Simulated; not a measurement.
Single-point calculation of PtS$_{2}$F (part 1 of 2)

The run: single-point calculation of PtS$_{2}$F (slab, 4 atoms in the cell). Method and program: DFT PBE+D3(BJ), scalar-relativistic, plane waves, PAW, PAW set soft_1, spin-polarised.

Figures and captions count atoms from 1; the log counts them from 0 in places.

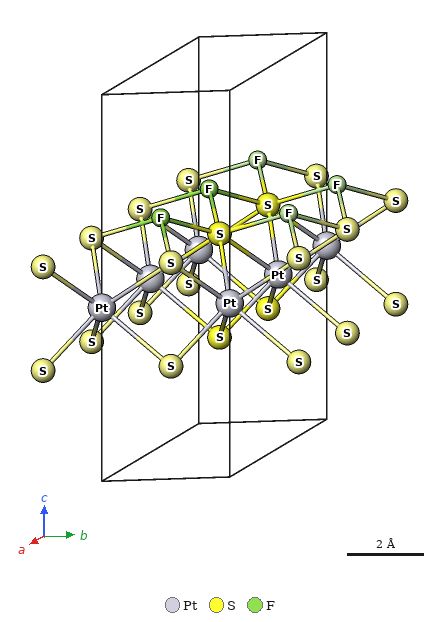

**Figure 1.** The input geometry (ball-and-stick view of the 2 × 1 repeat of the cell, with the vacuum cut short, seen slightly off an axis; neighbours outside the cell are drawn fainter).

Input:
```yaml
crystal:
  lattice:
    - [3.4284635896, 0.0, 0.0]
    - [-1.7142317948, 2.9691365645, 0.0]
    - [0.0, 0.0, 19.83450299]
  atoms:
    - { symbol: Pt, position: [0.0, 0.0, 0.2731226236] }
    - { symbol: S, position: [0.3333333333, 0.6666666667, 0.3445764683] }
    - { symbol: S, position: [0.3333333333, 0.6666666667, 0.201668779] }
    - { symbol: F, position: [0.6666666667, 0.3333333333, 0.3818851924], spin: 1.0 }
basis:
  ecutwfc: 420
kpoints:
  mp_grid: { grid: [9, 9, 1] }
hamiltonian:
  xc: pbe
  pseudopotentials: { kind: paw, paw: { folder: soft_1 } }
  dispersion: d3bj
scf:
  occupations: { method: gaussian, width: 0.1 }
output:
  forces: true
  eigenvalues: true
  populations: true
  write_density: true
  write_potential: true
  elf: true
  volumetric_format: npy
magnetization:
  spin_polarized: true
efield:
  axis: 3
  dipole_correction: true
  ramp_width: 0.04
```

Command:
```bash
dft run input.yaml --threads 1 --pin off --max-ram 3072MiB --backend cpu --events-out ev --progress --plain --runs-dir out
```

What the program printed:
```
Engine: dft, aarch64-unknown-linux-gnu
Pseudopotentials: kind: paw
Pseudopotential: Pt, paw, valence charge 18, recommended cutoff 420 eV (normal), [file]
Pseudopotential: S, paw, valence charge 6, recommended cutoff 420 eV (normal), [file]
Pseudopotential: F, paw, valence charge 7, recommended cutoff 420 eV (normal), [file]
Functional definition: PBE
  parameter kappa = 0.804
  parameter beta = 0.06672455060314922
  exchange = pbe_x(kappa = kappa, mu = beta*pi^2/3)
  correlation = pbe_c(beta = beta)
Crystal: 4 atoms, lattice volume = 201.907 Å³
Basis set: ecut = 420 eV, 3931 PW (Γ), exchange–correlation on 48×48×270 points (8 copies of the dense FFT grid, shifted against one another)
Bands: 23, of which v1, the nominal top of the filled ones, is band 19 counted from 1 (18 counted from 0)
Symmetry: 6 space group operations
k-points: 12 of 81 (time reversal used)
Non-local potential: Pt, projectors of the file, l = 0: 3, l = 1: 2, l = 2: 2, l = 3: 1
Non-local potential: S, projectors of the file, l = 0: 2, l = 1: 2, l = 2: 1
Non-local potential: F, projectors of the file, l = 0: 2, l = 1: 2, l = 2: 1
PAW form: soft (Blöchl's): semilocal exchange-correlation on the pseudo side does not see the compensation charge
PAW one-centre angular grid: Pt, 590 points (default); XC on 64 Gauss nodes
PAW one-centre angular grid: S, 110 points (default); XC on 64 Gauss nodes
PAW one-centre angular grid: F, 110 points (default); XC on 64 Gauss nodes
Initial density: superposition of atomic densities (neutral atoms: chi_scale 0, normalization atom)
Starting moments: Σ|m| = 1 μB on 1 of 4 sites
Initial wavefunctions: pseudopotential atomic-orbital guess
Functional: x = pbe(κ = 0.804, μ = 0.2195149727645171), c = pbe(β = 0.06672455060314922)
SCF iter   1: F=—  HF=-15135.176843 eV  |F-HF|=—  |Δ(HF+E_count)|=         —  Δρ=4.66e-2 (↑2.60e-2 ↓4.66e-2)  dr2=9.23e0  dr2_m=1.10e0  M=0.018 μB ∫|m|=0.114 μB  β_m=0.31  ethr=3.10e-3  p=-0.000 e·Å  D=-1.50e-6 V/Å  ΔV_dip=0.00 eV  dr2_dipole=3.47e-2  V_vac-E_F(+/−)=4.85/4.85 eV  ⟨swp⟩=9.3  Hψ=3503  notcnv=0
Mixer restart at iter 1: flushing history
efield: sawtooth ramp at fractional position 0.7718 (placed from the atoms, in the widest stretch of the axis that holds none; the zero of the levels goes with the place), width 0.0400; the density the first Hamiltonian is built on has a dipole p = -0.000 e·Å; the dipole correction subtracts the counter field D = -1.50e-6 V/Å, which shifts the + side's vacuum level by +0.00 eV against the − side's; the planar-averaged density in the ramp window peaks in size at 3.1e-6 e/Å³
preconditioner: auto → LDOS  [metal: Δε(μ)=0.029 eV  Ē_g=8.624 eV  σ=0.100 eV  W_gap=0.16  n_scr=12 (ndim 8)  ℏωp=13.6 eV  f_vac=0.668  D(μ)=4.20/eV (n_scr^D=12)]
spin=Collinear: LDOS preconditioning applied to the charge; magnetization (m = ρ↑ − ρ↓) channel mixes plain (no charge-response kernel on spin).
SCF iter   2: F=—  HF=-15135.241818 eV  |F-HF|=—  |Δ(HF+E_count)|=   6.50e-2  Δρ=2.92e-2 (↑1.98e-2 ↓2.92e-2)  dr2=4.37e0  dr2_m=5.64e-1  M=0.018 μB ∫|m|=0.094 μB  β_m=0.53  ethr=3.10e-3  p=-0.030 e·Å  D=-2.70e-2 V/Å  ΔV_dip=0.54 eV  dr2_dipole=9.18e-3  V_vac-E_F(+/−)=5.40/4.87 eV  ⟨swp⟩=2.4  Hψ=1150  notcnv=0  defer=4
density mixer auto → msr1: a metal under ldos (density of states about μ 1.30 of a free-electron gas's, 12 screened modes)
SCF iter   3: F=—  HF=-15135.271249 eV  |F-HF|=—  |Δ(HF+E_count)|=   2.94e-2  Δρ=9.54e-3 (↑9.54e-3 ↓8.32e-3)  dr2=1.36e0  dr2_m=3.76e-2  M=0.008 μB ∫|m|=0.036 μB  β_m=0.74  ethr=3.10e-3  p=-0.085 e·Å  D=-7.58e-2 V/Å  ΔV_dip=1.50 eV  dr2_dipole=1.13e-1  V_vac-E_F(+/−)=6.41/4.91 eV  ⟨swp⟩=3.1  Hψ=1117  notcnv=0  defer=4
SCF iter   4: F=—  HF=-15135.151325 eV  |F-HF|=—  |Δ(HF+E_count)|=   1.20e-1  Δρ=4.33e-3 (↑4.33e-3 ↓4.04e-3)  dr2=4.61e-1  dr2_m=1.77e-3  M=0.002 μB ∫|m|=0.008 μB  β_m=0.84  ethr=3.10e-3  p=-0.097 e·Å  D=-8.66e-2 V/Å  ΔV_dip=1.72 eV  dr2_dipole=6.89e-2  V_vac-E_F(+/−)=6.76/5.04 eV  ⟨swp⟩=1.7  Hψ=758  notcnv=0  defer=5
SCF iter   5: F=—  HF=-15135.110747 eV  |F-HF|=—  |Δ(HF+E_count)|=   4.06e-2  Δρ=2.81e-3 (↑1.79e-3 ↓2.81e-3)  dr2=7.08e-2  dr2_m=1.07e-3  M=0.001 μB ∫|m|=0.010 μB  β_m=0.77  ethr=1.25e-3  p=-0.067 e·Å  D=-6.00e-2 V/Å  ΔV_dip=1.19 eV  dr2_dipole=2.66e-3  V_vac-E_F(+/−)=6.43/5.24 eV  ⟨swp⟩=3.3  Hψ=891  notcnv=0  defer=6
SCF iter   6: F=—  HF=-15135.099068 eV  |F-HF|=—  |Δ(HF+E_count)|=   1.17e-2  Δρ=7.88e-4 (↑7.88e-4 ↓5.22e-4)  dr2=9.32e-3  dr2_m=3.44e-4  M=0.001 μB ∫|m|=0.007 μB  β_m=0.72  ethr=1.91e-4  p=-0.072 e·Å  D=-6.46e-2 V/Å  ΔV_dip=1.28 eV  dr2_dipole=3.02e-3  V_vac-E_F(+/−)=6.66/5.37 eV  ⟨swp⟩=2.0  Hψ=957  notcnv=0  defer=6
SCF iter   7: F=—  HF=-15135.098139 eV  |F-HF|=—  |Δ(HF+E_count)|=   9.30e-4  Δρ=2.85e-4 (↑1.63e-4 ↓2.85e-4)  dr2=4.94e-4  dr2_m=2.63e-5  M=0.001 μB ∫|m|=0.003 μB  β_m=0.76  ethr=2.52e-5  p=-0.062 e·Å  D=-5.60e-2 V/Å  ΔV_dip=1.11 eV  dr2_dipole=1.88e-5  V_vac-E_F(+/−)=6.55/5.44 eV  ⟨swp⟩=2.2  Hψ=910  notcnv=0  defer=6
SCF iter   8: F=—  HF=-15135.098137 eV  |F-HF|=—  |Δ(HF+E_count)|=   1.53e-6  Δρ=7.46e-5 (↑7.46e-5 ↓6.94e-5)  dr2=8.50e-5  dr2_m=4.67e-7  M=0.001 μB ∫|m|=0.001 μB  β_m=0.78  ethr=1.33e-6  p=-0.062 e·Å  D=-5.51e-2 V/Å  ΔV_dip=1.09 eV  dr2_dipole=1.09e-5  V_vac-E_F(+/−)=6.58/5.48 eV  ⟨swp⟩=2.1  Hψ=880  notcnv=0  defer=6
SCF iter   9: F=—  HF=-15135.098128 eV  |F-HF|=—  |Δ(HF+E_count)|=   8.82e-6  Δρ=3.64e-5 (↑3.64e-5 ↓3.30e-5)  dr2=1.77e-5  dr2_m=1.40e-7  M=0.000 μB ∫|m|=0.001 μB  β_m=0.77  ethr=2.30e-7  p=-0.060 e·Å  D=-5.37e-2 V/Å  ΔV_dip=1.07 eV  dr2_dipole=2.47e-7  V_vac-E_F(+/−)=6.57/5.50 eV  ⟨swp⟩=2.2  Hψ=886  notcnv=0  defer=6
SCF iter  10: F=—  HF=-15135.098126 eV  |F-HF|=—  |Δ(HF+E_count)|=   1.92e-6  Δρ=1.28e-5 (↑1.19e-5 ↓1.28e-5)  dr2=1.43e-6  dr2_m=9.01e-8  M=0.000 μB ∫|m|=0.000 μB  β_m=0.79  ethr=4.78e-8  p=-0.059 e·Å  D=-5.33e-2 V/Å  ΔV_dip=1.06 eV  dr2_dipole=1.78e-7  V_vac-E_F(+/−)=6.57/5.51 eV  ⟨swp⟩=2.0  Hψ=864  notcnv=0  defer=6
SCF iter  11: F=—  HF=-15135.098127 eV  |F-HF|=—  |Δ(HF+E_count)|=   3.18e-7  Δρ=6.73e-6 (↑5.02e-6 ↓6.73e-6)  dr2=3.08e-7  dr2_m=1.77e-8  M=0.000 μB ∫|m|=0.000 μB  β_m=0.73  ethr=3.87e-9  p=-0.059 e·Å  D=-5.31e-2 V/Å  ΔV_dip=1.05 eV  dr2_dipole=1.11e-8  V_vac-E_F(+/−)=6.57/5.52 eV  ⟨swp⟩=2.8  Hψ=1120  notcnv=0  defer=6
SCF iter  12: F=—  HF=-15135.098127 eV  |F-HF|=—  |Δ(HF+E_count)|=   4.40e-8  Δρ=1.25e-6 (↑1.25e-6 ↓1.07e-6)  dr2=8.38e-9  dr2_m=9.62e-10  M=0.000 μB ∫|m|=0.000 μB  β_m=0.82  ethr=8.34e-10  p=-0.059 e·Å  D=-5.30e-2 V/Å  ΔV_dip=1.05 eV  dr2_dipole=5.76e-11  V_vac-E_F(+/−)=6.57/5.52 eV  ⟨swp⟩=2.2  Hψ=829  notcnv=0  defer=6
SCF iter  13: F=—  HF=-15135.098127 eV  |F-HF|=—  |Δ(HF+E_count)|=   1.03e-7  Δρ=5.03e-7 (↑4.49e-7 ↓5.03e-7)  dr2=5.48e-10  dr2_m=2.78e-10  M=0.000 μB ∫|m|=0.000 μB  β_m=0.91  ethr=2.26e-11  p=-0.059 e·Å  D=-5.30e-2 V/Å  ΔV_dip=1.05 eV  dr2_dipole=3.70e-12  V_vac-E_F(+/−)=6.57/5.52 eV  ⟨swp⟩=2.1  Hψ=908  notcnv=0  defer=6
SCF iter  14: F=—  HF=-15135.098127 eV  |F-HF|=—  |Δ(HF+E_count)|=   8.77e-9  Δρ=3.34e-7 (↑3.14e-7 ↓3.34e-7)  dr2=2.37e-10  dr2_m=1.25e-10  M=0.000 μB ∫|m|=0.000 μB  β_m=0.96  ethr=1.48e-12  p=-0.059 e·Å  D=-5.30e-2 V/Å  ΔV_dip=1.05 eV  dr2_dipole=6.85e-12  V_vac-E_F(+/−)=6.57/5.52 eV  ⟨swp⟩=10.5  Hψ=4315  notcnv=0
SCF iter  15: F=—  HF=-15135.098127 eV  |F-HF|=—  |Δ(HF+E_count)|=   1.46e-9  Δρ=1.66e-7 (↑1.66e-7 ↓1.60e-7)  dr2=6.90e-11  dr2_m=4.06e-11  M=0.000 μB ∫|m|=0.000 μB  β_m=0.98  ethr=1.00e-12  p=-0.059 e·Å  D=-5.30e-2 V/Å  ΔV_dip=1.05 eV  dr2_dipole=1.27e-13  V_vac-E_F(+/−)=6.57/5.52 eV  ⟨swp⟩=8.6  Hψ=3416  notcnv=0
SCF iter  16: F=-15135.098127 eV  HF=-15135.098127 eV  |F-HF|=5.46e-11  |Δ(HF+E_count)|=  7.09e-11  Δρ=9.56e-8 (↑9.56e-8 ↓7.27e-8)  dr2=6.51e-11  dr2_m=6.96e-12  M=0.000 μB ∫|m|=0.000 μB  ethr=1.00e-12  p=-0.059 e·Å  D=-5.30e-2 V/Å  ΔV_dip=1.05 eV  dr2_dipole=4.66e-12  V_vac-E_F(+/−)=6.57/5.52 eV  ⟨swp⟩=8.1  Hψ=3130  notcnv=0
SCF 1 converged in 16 iterations: F = -15135.098127 eV  dr2 = 6.51e-11
  greatest PAW one-centre occupation: 1.000 electrons in one spin orbital (limit 2), on the Pt atom at site 0 (counted from 0), in its partial waves of l = 0
```

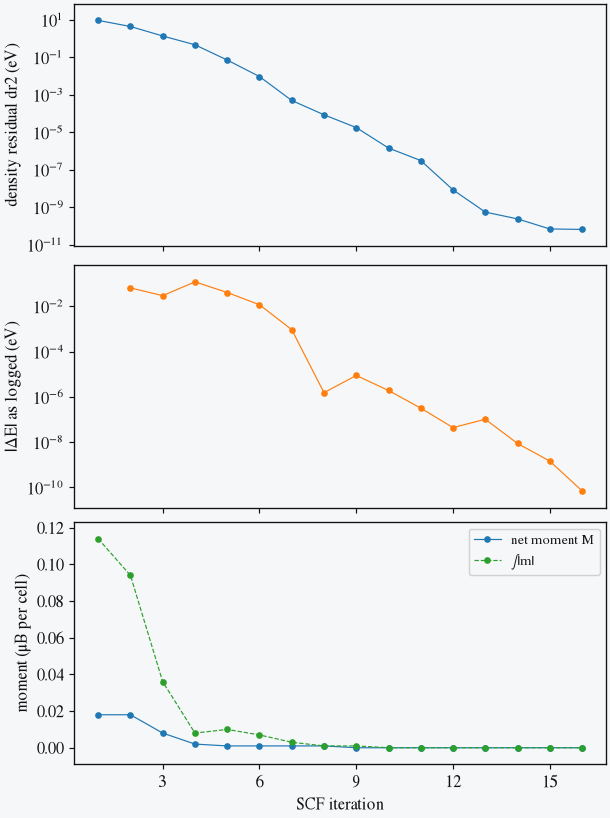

**Figure 2.** Convergence of the self-consistent field: density residual dr2, size of the energy change and magnetic moment against the SCF iteration. The residual falls at every step. The net moment stays at 0.0 μB per cell, and ∫|m| falls to zero.

The PBE+D3(BJ) single point behind this (4 atoms in its input) needed 40 s of wall time on one thread of Arm Neoverse N1, with a peak memory of 0.43 GiB. The host was shared, and the program was a development build.
